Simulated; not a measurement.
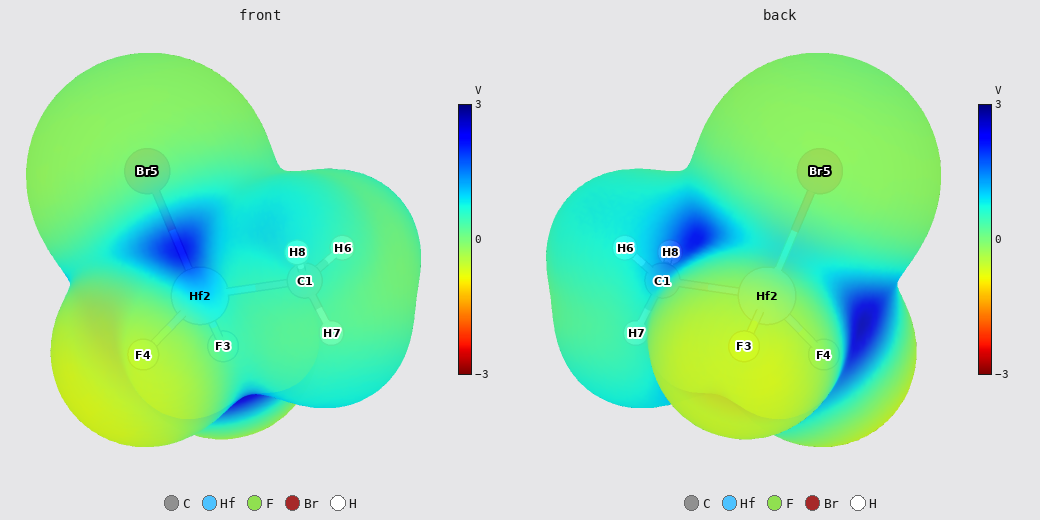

CH$_{3}$BrF$_{2}$Hf (SMILES [CH3][Hf]([F])([F])[Br]). The electrostatic potential painted on the density surface at 0.001 e/bohr³, seen from the front and from behind; red is negative and blue positive.

Geometry: PBE0-D4/def2-TZVP; core potentials replace the inner electrons of Hf.

The calculation used RKS PBE0-D4/def2-TZVPP.

The calculation's input:

```
crystal:
  periodic: [false, false, false]
  atoms:
    - {symbol: C, position_ang: [-0.972678, -0.246342, 0.592834]}
    - {symbol: Hf, position_ang: [0.877743, 0.098391, -0.526966]}
    - {symbol: F, position_ang: [2.249536, -0.672628, 0.525518]}
    - {symbol: F, position_ang: [0.655984, -0.835666, -2.158613]}
    - {symbol: Br, position_ang: [1.110508, 2.575724, -0.817143]}
    - {symbol: H, position_ang: [-0.936151, 0.243658, 1.572310]}
    - {symbol: H, position_ang: [-1.146484, -1.315271, 0.760119]}
    - {symbol: H, position_ang: [-1.838447, 0.152134, 0.051951]}
basis:
  gaussian: {orbitals: def2-TZVPP}
hamiltonian: {xc: pbe0, dispersion: d4}
output: {orbitals: {seedname: orbitals}}
```

Launched as:

```sh
dft run in.yaml --threads 4 --pin off --events-out ev --progress --plain --max-ram 10444MiB
```

Describe the electrostatic potential map.

Answer. The most negative region (about −0.8 V) lies over F3 and F4, the most positive (about +2.4 V) over Hf2.

Cost: the PBE0-D4/def2-TZVPP single point behind this (8 atoms in its input) took 3.2 s of wall time on 4 threads of AMD EPYC 7B13. The host was shared, and the program was a development build.
